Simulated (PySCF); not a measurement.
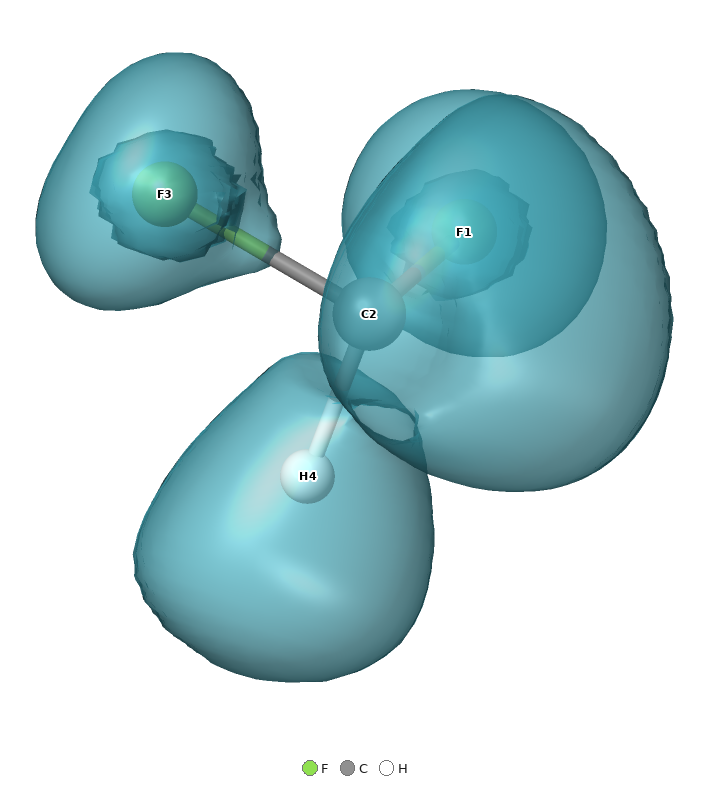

Figure. CHF2 (SMILES F[CH-]F) (charge −1). Isosurface of the electron localisation function at 0.75 (cyan), seen at a tilt. Only the valence region is drawn (cores and ρ < 0.01 e/Å³ removed).

Geometry: PBE0-D3(BJ)/ma-def2-SVP.

All numbers below come from PySCF, DFT single point, gas phase, functional M06-2X.

Input

```
{"job": {"kind": "sp", "xc": "M06-2X", "basis": "ma-def2-TZVP", "grid": 3}, "charge": -1, "multiplicity": 1}
F      1.046872     0.466030    -0.677991
C      0.033496    -0.081335     0.205761
F     -1.175408     0.226807    -0.537253
H      0.133584    -1.173156    -0.052253
```

Command:

```sh
OMP_NUM_THREADS=1 python redox_run.py task.json out
```

Q: Identify the bonds, lone pairs and shells in this picture.

A: The surface consists of two regions on F in which the atom's valence shell and bonds are merged and one joined region spread over several atoms (C, H), in which their bonds and any lone pairs are merged.

Values along some short contacts:
C–F (1.45 Å): the ELF peaks at about 0.80 between the atoms: a polar covalent bond. C–H (1.13 Å): the ELF climbs to about 1 towards the hydrogen, as it does in any bond to H; an ordinary covalent bond to hydrogen.

Cost: a run of the PySCF calculation behind this (4 atoms in its input) took 3.2 s of wall time on one thread of Arm Neoverse V2, with a peak memory of 0.43 GiB. The host was shared with other jobs, which can slow a run.
